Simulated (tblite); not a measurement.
Geometry relaxation, with input and output: C2H5Cl2Si (part 1 of 2)

C2H5Cl2Si, multiplicity 2, computed with GFN2-xTB geometry optimisation, gas phase (tblite 0.8.0).

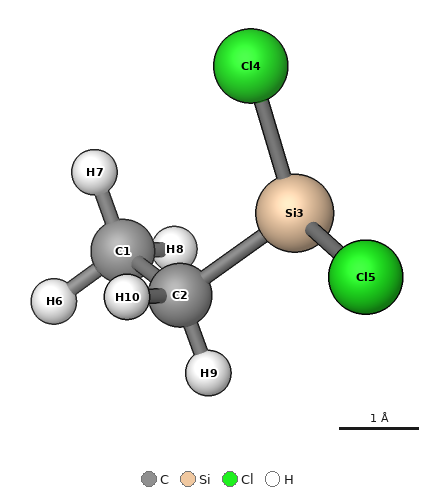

Figure 1. The structure as given in the input (ball-and-stick view, seen at a tilt; atoms are numbered from 1 in the order of the input). Bond lengths as drawn: Cl–Si 2.02 to 2.03 Å, C–C 1.52 Å, C–H 1.07 to 1.12 Å and C–Si 1.88 Å.

## Key numbers

- outcome: converged
- total energy: −481.2798 eV
- hardware: 1 CPU thread, shared host
- peak memory: 0.31 GiB

## Input file
```
{"job": {"kind": "relax", "xc": "GFN2-xTB", "basis": "xTB"}, "charge": 0, "multiplicity": 2}
C     -1.312300     0.088800     0.617400
C     -0.411300    -0.350900    -0.522800
Si     1.382700     0.161800    -0.280500
Cl     2.141500    -0.592100     1.432500
Cl     2.516700    -0.479500    -1.843000
H     -2.367300    -0.260300     0.444300
H     -0.996000    -0.288600     1.585900
H     -1.346600     1.201400     0.700500
H     -0.720400     0.024000    -1.479500
H     -0.398000    -1.461800    -0.588200
```

The first line tells a small driver script what to run in tblite; the rest is the geometry in Å.

Launched with:
```bash
OMP_NUM_THREADS=1 python <driver script> task.json out
```

## Log
```
step      E/eV     max force
  0    -481.19642    1.434
  1    -481.24974    0.519
  2    -481.26136    0.318
  3    -481.27029    0.266
  4    -481.27479    0.157
  5    -481.27683    0.092
  6    -481.27761    0.074
  7    -481.27816    0.082
  8    -481.27861    0.079
  9    -481.27890    0.047
 10    -481.27902    0.026
 11    -481.27907    0.021
 12    -481.27913    0.023
 13    -481.27917    0.020
 14    -481.27922    0.023
 15    -481.27927    0.020
 16    -481.27931    0.022
 17    -481.27935    0.019
 18    -481.27939    0.017
 19    -481.27942    0.017
 20    -481.27945    0.014
 21    -481.27946    0.014
 22    -481.27948    0.013
 23    -481.27950    0.018
 24    -481.27952    0.015
 25    -481.27954    0.014
 26    -481.27956    0.019
 27    -481.27959    0.019
 28    -481.27963    0.024
 29    -481.27967    0.024
 30    -481.27972    0.021
 31    -481.27976    0.016
 32    -481.27979    0.013
 33    -481.27980    0.009
```

## Trajectory as extended XYZ (Å, eV, eV/Å), 34 frames, from step=0 to step=33
```
10
Properties=species:S:1:pos:R:3:forces:R:3 step=0 energy=-481.19642
C    -1.3123    0.0888    0.6174   -1.2710   0.6510  -0.1270
C    -0.4113   -0.3509   -0.5228    0.2250  -0.8940   0.4620
Si    1.3827    0.1618   -0.2805    0.5430   0.5170   0.0300
Cl    2.1415   -0.5921    1.4325    0.0960  -0.1460   0.2330
Cl    2.5167   -0.4795   -1.8430    0.0670  -0.0920  -0.1080
H    -2.3673   -0.2603    0.4443    0.9410   0.2880   0.1440
H    -0.9960   -0.2886    1.5859    0.1150  -0.1130  -0.1380
H    -1.3466    1.2014    0.7005    0.0420  -0.8210  -0.1520
H    -0.7204    0.0240   -1.4795   -0.5140   0.1620  -0.3460
H    -0.3980   -1.4618   -0.5882   -0.2450   0.4480   0.0010
10
Properties=species:S:1:pos:R:3:forces:R:3 step=1 energy=-481.24974
C    -1.3305    0.0981    0.6156   -0.1020  -0.0350   0.0570
C    -0.4081   -0.3637   -0.5162   -0.0800   0.0610   0.0620
Si    1.3905    0.1692   -0.2800    0.3440   0.3850   0.0490
Cl    2.1429   -0.5942    1.4358    0.0930  -0.1180   0.1950
Cl    2.5176   -0.4808   -1.8445    0.0650  -0.0790  -0.0950
H    -2.3539   -0.2562    0.4463    0.2420   0.1050   0.0220
H    -0.9943   -0.2902    1.5840   -0.0420   0.0150  -0.2980
H    -1.3460    1.1897    0.6984   -0.0130  -0.2620  -0.1390
H    -0.7278    0.0263   -1.4845   -0.2810  -0.0650   0.1200
H    -0.4015   -1.4554   -0.5882   -0.2260  -0.0080   0.0250
10
Properties=species:S:1:pos:R:3:forces:R:3 step=2 energy=-481.26136
C    -1.3347    0.0987    0.6164    0.2110  -0.1190  -0.0360
C    -0.4091   -0.3643   -0.5142   -0.0060   0.1700   0.0130
Si    1.3976    0.1770   -0.2791    0.1790   0.2580   0.0470
Cl    2.1447   -0.5965    1.4397    0.0750  -0.0880   0.1420
Cl    2.5189   -0.4824   -1.8464    0.0520  -0.0620  -0.0680
H    -2.3478   -0.2538    0.4470   -0.0510   0.0030  -0.0250
H    -0.9949   -0.2901    1.5784   -0.0200  -0.0210  -0.1600
H    -1.3462    1.1835    0.6956   -0.0260  -0.0380  -0.1090
H    -0.7337    0.0255   -1.4830   -0.2310  -0.0730   0.1600
H    -0.4060   -1.4547   -0.5878   -0.1850  -0.0310   0.0370
10
Properties=species:S:1:pos:R:3:forces:R:3 step=3 energy=-481.27029
C    -1.3340    0.0973    0.6155    0.2270  -0.0980  -0.0990
C    -0.4092   -0.3622   -0.5120    0.1120   0.1180  -0.0620
Si    1.4066    0.1882   -0.2774    0.0300   0.0900   0.0380
Cl    2.1477   -0.6002    1.4456    0.0440  -0.0420   0.0580
Cl    2.5210   -0.4849   -1.8493    0.0250  -0.0330  -0.0180
H    -2.3443   -0.2520    0.4469   -0.1680  -0.0570  -0.0560
H    -0.9953   -0.2909    1.5716    0.0340  -0.0730   0.0170
H    -1.3468    1.1779    0.6913   -0.0220   0.1180  -0.0730
H    -0.7434    0.0236   -1.4790   -0.1740  -0.0460   0.1450
H    -0.4133   -1.4541   -0.5866   -0.1080   0.0230   0.0490
10
Properties=species:S:1:pos:R:3:forces:R:3 step=4 energy=-481.27479
C    -1.3310    0.0954    0.6132    0.1010  -0.0250  -0.0630
C    -0.4069   -0.3598   -0.5117    0.1350   0.0390  -0.0690
Si    1.4126    0.1965   -0.2757   -0.0280  -0.0260   0.0250
Cl    2.1502   -0.6030    1.4500    0.0190  -0.0060  -0.0050
Cl    2.5226   -0.4870   -1.8512    0.0030  -0.0080   0.0240
H    -2.3444   -0.2518    0.4460   -0.1090  -0.0600  -0.0630
H    -0.9948   -0.2928    1.5680    0.0550  -0.0810   0.0740
H    -1.3475    1.1763    0.6874   -0.0120   0.1220  -0.0500
H    -0.7525    0.0218   -1.4743   -0.1260  -0.0060   0.0810
H    -0.4195   -1.4529   -0.5851   -0.0360   0.0530   0.0460
10
Properties=species:S:1:pos:R:3:forces:R:3 step=5 energy=-481.27683
C    -1.3285    0.0943    0.6112    0.0020   0.0230   0.0000
C    -0.4034   -0.3582   -0.5127    0.0690   0.0030  -0.0280
Si    1.4155    0.2004   -0.2744   -0.0290  -0.0740   0.0110
Cl    2.1518   -0.6047    1.4523    0.0060   0.0110  -0.0340
Cl    2.5235   -0.4882   -1.8517   -0.0070   0.0060   0.0450
H    -2.3456   -0.2525    0.4444   -0.0070  -0.0400  -0.0580
H    -0.9936   -0.2952    1.5672    0.0420  -0.0530   0.0430
H    -1.3481    1.1771    0.6844   -0.0030   0.0610  -0.0350
H    -0.7596    0.0209   -1.4707   -0.0870   0.0200   0.0220
H    -0.4233   -1.4512   -0.5834    0.0130   0.0450   0.0340
10
Properties=species:S:1:pos:R:3:forces:R:3 step=6 energy=-481.27761
C    -1.3276    0.0943    0.6107   -0.0240   0.0290   0.0260
C    -0.4011   -0.3574   -0.5135   -0.0050   0.0050   0.0060
Si    1.4160    0.2003   -0.2738   -0.0130  -0.0680   0.0020
Cl    2.1525   -0.6050    1.4524    0.0040   0.0110  -0.0320
Cl    2.5237   -0.4885   -1.8511   -0.0050   0.0060   0.0430
H    -2.3460   -0.2535    0.4428    0.0510  -0.0230  -0.0480
H    -0.9924   -0.2969    1.5676    0.0230  -0.0240   0.0030
H    -1.3483    1.1785    0.6827   -0.0010   0.0120  -0.0250
H    -0.7636    0.0210   -1.4690   -0.0610   0.0260   0.0010
H    -0.4244   -1.4499   -0.5823    0.0290   0.0250   0.0240
10
Properties=species:S:1:pos:R:3:forces:R:3 step=7 energy=-481.27816
C    -1.3271    0.0947    0.6108   -0.0200   0.0210   0.0300
C    -0.3999   -0.3566   -0.5140   -0.0580   0.0120   0.0230
Si    1.4160    0.1988   -0.2734   -0.0030  -0.0400  -0.0050
Cl    2.1530   -0.6050    1.4518    0.0070   0.0030  -0.0190
Cl    2.5237   -0.4885   -1.8498    0.0030   0.0000   0.0310
H    -2.3455   -0.2547    0.4408    0.0730  -0.0110  -0.0350
H    -0.9913   -0.2985    1.5679    0.0050   0.0030  -0.0250
H    -1.3485    1.1798    0.6812   -0.0010  -0.0180  -0.0120
H    -0.7673    0.0215   -1.4678   -0.0370   0.0230  -0.0020
H    -0.4243   -1.4487   -0.5810    0.0310   0.0070   0.0150
10
Properties=species:S:1:pos:R:3:forces:R:3 step=8 energy=-481.27861
C    -1.3268    0.0954    0.6114   -0.0050   0.0060   0.0180
C    -0.3999   -0.3556   -0.5140   -0.0750   0.0140   0.0220
Si    1.4157    0.1967   -0.2731   -0.0040  -0.0060  -0.0100
Cl    2.1536   -0.6049    1.4509    0.0110  -0.0070  -0.0020
Cl    2.5238   -0.4886   -1.8480    0.0130  -0.0080   0.0140
H    -2.3438   -0.2560    0.4382    0.0630  -0.0040  -0.0190
H    -0.9901   -0.2998    1.5678   -0.0070   0.0230  -0.0330
H    -1.3487    1.1807    0.6796   -0.0040  -0.0290   0.0030
H    -0.7712    0.0224   -1.4667   -0.0160   0.0160   0.0020
H    -0.4237   -1.4475   -0.5796    0.0240  -0.0050   0.0060
10
Properties=species:S:1:pos:R:3:forces:R:3 step=9 energy=-481.27890
C    -1.3266    0.0960    0.6120    0.0060  -0.0040   0.0010
C    -0.4011   -0.3547   -0.5137   -0.0460   0.0080   0.0070
Si    1.4154    0.1952   -0.2731   -0.0130   0.0170  -0.0120
Cl    2.1543   -0.6051    1.4503    0.0120  -0.0130   0.0060
Cl    2.5242   -0.4888   -1.8465    0.0200  -0.0150   0.0020
H    -2.3416   -0.2570    0.4361    0.0290  -0.0060  -0.0070
H    -0.9894   -0.3004    1.5673   -0.0090   0.0280  -0.0180
H    -1.3490    1.1810    0.6786   -0.0070  -0.0190   0.0150
H    -0.7744    0.0233   -1.4659   -0.0050   0.0100   0.0050
H    -0.4230   -1.4467   -0.5785    0.0120  -0.0060   0.0000
10
Properties=species:S:1:pos:R:3:forces:R:3 step=10 energy=-481.27902
C    -1.3265    0.0962    0.6123    0.0060  -0.0050  -0.0070
C    -0.4022   -0.3542   -0.5135   -0.0100   0.0010  -0.0060
Si    1.4151    0.1949   -0.2733   -0.0150   0.0190  -0.0090
Cl    2.1548   -0.6053    1.4501    0.0090  -0.0110   0.0030
Cl    2.5247   -0.4892   -1.8459    0.0190  -0.0160   0.0000
H    -2.3403   -0.2576    0.4351    0.0020  -0.0090  -0.0010
H    -0.9892   -0.3001    1.5668   -0.0040   0.0220   0.0000
H    -1.3492    1.1807    0.6784   -0.0080  -0.0040   0.0180
H    -0.7758    0.0239   -1.4655   -0.0040   0.0070   0.0040
H    -0.4224   -1.4464   -0.5780    0.0050  -0.0030  -0.0020
10
Properties=species:S:1:pos:R:3:forces:R:3 step=11 energy=-481.27907
C    -1.3264    0.0962    0.6122    0.0010  -0.0030  -0.0070
C    -0.4029   -0.3541   -0.5135    0.0110  -0.0020  -0.0100
Si    1.4146    0.1952   -0.2735   -0.0090   0.0130  -0.0060
Cl    2.1552   -0.6057    1.4501    0.0050  -0.0070  -0.0040
Cl    2.5253   -0.4897   -1.8457    0.0150  -0.0140   0.0030
H    -2.3396   -0.2580    0.4347   -0.0110  -0.0110   0.0010
H    -0.9892   -0.2996    1.5666    0.0000   0.0140   0.0110
H    -1.3494    1.1805    0.6787   -0.0090   0.0040   0.0160
H    -0.7765    0.0243   -1.4653   -0.0050   0.0060   0.0010
H    -0.4221   -1.4463   -0.5779    0.0010   0.0000  -0.0030
10
Properties=species:S:1:pos:R:3:forces:R:3 step=12 energy=-481.27913
C    -1.3264    0.0962    0.6121   -0.0050   0.0000  -0.0030
C    -0.4033   -0.3540   -0.5136    0.0210  -0.0020  -0.0100
Si    1.4141    0.1957   -0.2739    0.0020   0.0050  -0.0030
Cl    2.1556   -0.6061    1.4500    0.0000  -0.0020  -0.0130
Cl    2.5261   -0.4903   -1.8454    0.0100  -0.0100   0.0080
H    -2.3392   -0.2585    0.4344   -0.0150  -0.0100   0.0030
H    -0.9893   -0.2988    1.5666    0.0030   0.0070   0.0150
H    -1.3498    1.1803    0.6793   -0.0090   0.0070   0.0100
H    -0.7771    0.0247   -1.4651   -0.0060   0.0040  -0.0030
H    -0.4218   -1.4463   -0.5779   -0.0010   0.0020  -0.0050
10
Properties=species:S:1:pos:R:3:forces:R:3 step=13 energy=-481.27917
C    -1.3264    0.0961    0.6119   -0.0090   0.0020   0.0020
C    -0.4034   -0.3538   -0.5140    0.0180   0.0010  -0.0040
Si    1.4137    0.1962   -0.2743    0.0150  -0.0020  -0.0010
Cl    2.1560   -0.6066    1.4497   -0.0050   0.0020  -0.0190
Cl    2.5271   -0.4912   -1.8448    0.0050  -0.0070   0.0120
H    -2.3391   -0.2593    0.4341   -0.0120  -0.0080   0.0050
H    -0.9892   -0.2979    1.5669    0.0040   0.0010   0.0120
H    -1.3504    1.1803    0.6801   -0.0100   0.0060   0.0030
H    -0.7779    0.0252   -1.4650   -0.0040   0.0010  -0.0050
H    -0.4215   -1.4462   -0.5779   -0.0020   0.0050  -0.0070
10
Properties=species:S:1:pos:R:3:forces:R:3 step=14 energy=-481.27922
C    -1.3265    0.0961    0.6119   -0.0090   0.0020   0.0070
C    -0.4033   -0.3536   -0.5144    0.0070   0.0060   0.0040
Si    1.4136    0.1967   -0.2747    0.0220  -0.0060  -0.0010
Cl    2.1564   -0.6070    1.4489   -0.0070   0.0050  -0.0200
Cl    2.5282   -0.4922   -1.8441    0.0020  -0.0040   0.0130
H    -2.3391   -0.2602    0.4338   -0.0050  -0.0040   0.0080
H    -0.9891   -0.2970    1.5673    0.0030  -0.0040   0.0050
H    -1.3512    1.1804    0.6808   -0.0110   0.0010  -0.0050
H    -0.7788    0.0258   -1.4649    0.0000  -0.0020  -0.0050
H    -0.4212   -1.4460   -0.5780   -0.0030   0.0070  -0.0080
10
Properties=species:S:1:pos:R:3:forces:R:3 step=15 energy=-481.27927
C    -1.3267    0.0961    0.6119   -0.0050   0.0010   0.0100
C    -0.4030   -0.3532   -0.5147   -0.0060   0.0100   0.0100
Si    1.4138    0.1970   -0.2751    0.0190  -0.0060  -0.0020
Cl    2.1566   -0.6074    1.4478   -0.0060   0.0040  -0.0140
Cl    2.5293   -0.4934   -1.8430    0.0020  -0.0040   0.0100
H    -2.3392   -0.2612    0.4337    0.0040   0.0000   0.0110
H    -0.9890   -0.2962    1.5678    0.0000  -0.0060  -0.0030
H    -1.3522    1.1805    0.6815   -0.0110  -0.0040  -0.0110
H    -0.7798    0.0262   -1.4649    0.0050  -0.0040  -0.0020
H    -0.4210   -1.4457   -0.5783   -0.0020   0.0090  -0.0090
10
Properties=species:S:1:pos:R:3:forces:R:3 step=16 energy=-481.27931
C    -1.3270    0.0961    0.6121    0.0000   0.0000   0.0080
C    -0.4029   -0.3527   -0.5148   -0.0140   0.0120   0.0120
Si    1.4144    0.1973   -0.2756    0.0080  -0.0030  -0.0050
Cl    2.1567   -0.6077    1.4464   -0.0030   0.0020  -0.0050
Cl    2.5306   -0.4945   -1.8419    0.0040  -0.0050   0.0030
H    -2.3393   -0.2622    0.4338    0.0090   0.0020   0.0130
H    -0.9888   -0.2954    1.5683   -0.0010  -0.0070  -0.0080
H    -1.3534    1.1805    0.6819   -0.0110  -0.0070  -0.0140
H    -0.7805    0.0266   -1.4649    0.0100  -0.0040   0.0020
H    -0.4208   -1.4452   -0.5788   -0.0010   0.0110  -0.0070
10
Properties=species:S:1:pos:R:3:forces:R:3 step=17 energy=-481.27935
C    -1.3273    0.0961    0.6125    0.0040  -0.0010   0.0040
C    -0.4029   -0.3519   -0.5148   -0.0140   0.0100   0.0090
Si    1.4151    0.1975   -0.2762   -0.0060   0.0000  -0.0070
Cl    2.1567   -0.6079    1.4450    0.0000  -0.0010   0.0050
Cl    2.5318   -0.4958   -1.8407    0.0070  -0.0060  -0.0040
H    -2.3393   -0.2631    0.4343    0.0090   0.0010   0.0120
H    -0.9886   -0.2950    1.5687    0.0000  -0.0080  -0.0080
H    -1.3548    1.1805    0.6821   -0.0100  -0.0050  -0.0140
H    -0.7810    0.0269   -1.4649    0.0110  -0.0010   0.0050
H    -0.4207   -1.4445   -0.5794    0.0000   0.0110  -0.0040
```

Timing: the GFN2-xTB geometry optimisation behind this (10 atoms in its input) took 0.15 s of wall time on one thread of Arm Neoverse V2. The machine was shared with other jobs, which can slow a run.
